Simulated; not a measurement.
# Sc2WS6: one candidate of a structure search

Where does this trial cell of Sc2WS6 go when cell and atoms are let free?

Method: DFT PBE, scalar-relativistic, plane waves, PAW.

1 further run of the same task is left out (set aside as unsound or not needed).

### 1 The structure to begin with

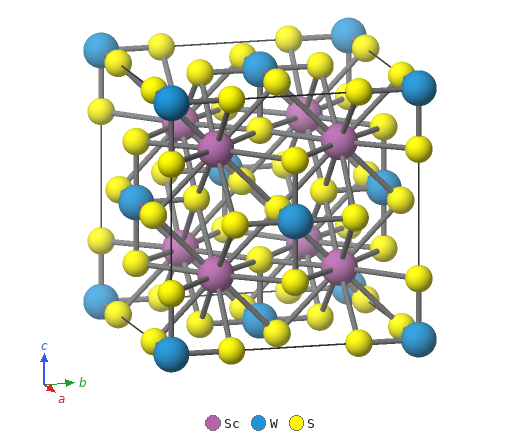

Start, viewed slightly off an axis; scandium pink, tungsten blue, sulfur yellow. Atoms on the faces are drawn again on the opposite ones. The cell drawn here is the conventional one.

Coordinates:

```
Sc W S
1.0
     0.00000    4.59967    4.59967
     4.59967    0.00000    4.59967
     4.59967    4.59967    0.00000
Sc W S
2 1 6
Direct
  0.25000 0.25000 0.25000
  0.75000 0.75000 0.75000
  0.00000 0.00000 0.00000
  0.75773 0.24227 0.24227
  0.24227 0.75773 0.24227
  0.24227 0.24227 0.75773
  0.24227 0.75773 0.75773
  0.75773 0.24227 0.75773
  0.75773 0.75773 0.24227
```

A structure generator made this guess: perovskite family, tilts a0a0a0, rock order on B (Fm-3m, No. 225). The dimensions are guesses.

### 2 The guess as it stands, on a coarse mesh

File input.yaml:

```yaml
crystal:
  lattice:
    - [0.0, 4.59967434, 4.59967434]
    - [4.59967434, 0.0, 4.59967434]
    - [4.59967434, 4.59967434, 0.0]
  atoms:
    - { symbol: Sc, position: [0.25, 0.25, 0.25] }
    - { symbol: Sc, position: [0.75, 0.75, 0.75] }
    - { symbol: W, position: [0.0, 0.0, 0.0] }
    - { symbol: S, position: [0.75773107, 0.24226893, 0.24226893] }
    - { symbol: S, position: [0.24226893, 0.75773107, 0.24226893] }
    - { symbol: S, position: [0.24226893, 0.24226893, 0.75773107] }
    - { symbol: S, position: [0.24226893, 0.75773107, 0.75773107] }
    - { symbol: S, position: [0.75773107, 0.24226893, 0.75773107] }
    - { symbol: S, position: [0.75773107, 0.75773107, 0.24226893] }
basis:
  ecutwfc: 420
kpoints:
  mp_grid: { grid: [4, 4, 4] }
hamiltonian:
  xc: pbe
scf:
  occupations: { method: gaussian, width: 0.1 }
  lower_state_search: "off"
output:
  forces: true
  stress: true
  eigenvalues: true
```

Launch:

```console
$ dft run input.yaml --threads 1 --pin off --max-ram 2048MiB --backend cpu --events-out ev --progress --plain --runs-dir out
```

Log, cut to the lines that bear on the results:

```text
Warning: RAYON_NUM_THREADS=1 ignored (pool sized by the plan → 1); use --threads N
[...]
Pseudopotentials: kind: paw
Pseudopotential: Sc, paw, valence charge 11, recommended cutoff 420 eV (normal), Sc.paw
Pseudopotential: W, paw, valence charge 14, recommended cutoff 420 eV (normal), W.paw
Pseudopotential: S, paw, valence charge 6, recommended cutoff 420 eV (normal), S.paw
Functional definition: PBE
[...]
Crystal: 9 atoms, lattice volume = 194.631 Å³
Basis set: ecut = 420 eV, 3839 PW (Γ), exchange–correlation on 90×90×90 points (8 copies of the dense FFT grid, shifted against one another)
Bands: 45, of which v1, the nominal top of the filled ones, is band 36 counted from 1 (35 counted from 0)
Symmetry: 48 space group operations
[...]
Entropy (-TS):   -0.017195 eV (-1.911 meV/atom)
Fermi energy:    7.833006 eV
[...]
--- Forces (eV/Å), atoms counted from 1 ---
  atom   1  Sc     0.00000000    -0.00000000    -0.00000000
  atom   2  Sc    -0.00000000    -0.00000000    -0.00000000
  atom   3  W     -0.00000000     0.00000000     0.00000000
  atom   4  S      3.50352896    -0.00000000     0.00000000
  atom   5  S      0.00000000     3.50352896    -0.00000000
  atom   6  S      0.00000000    -0.00000000     3.50352896
  atom   7  S     -3.50352896     0.00000000    -0.00000000
  atom   8  S     -0.00000000    -3.50352896    -0.00000000
[...]
--- Stress (GPa, compression-positive) ---
        4.730314      -0.000000      -0.000000
       -0.000000       4.730314      -0.000000
       -0.000000       0.000000       4.730314
  P = ⅓ Tr σ = 4.7303 GPa (47.303 kbar)
--- Band table (eV; the first three rows and the last of 8) ---
[...]
```

Run time: 5.5 s. Hardware: 1 thread of Arm Neoverse V1, shared host; peak memory 0.45 GiB.

The probe gives pressure 4.7 GPa, largest force 3.50 eV/Å, gap on this mesh none (metal). A cheap, loose relaxation comes first.

[end of part 1 of 4]
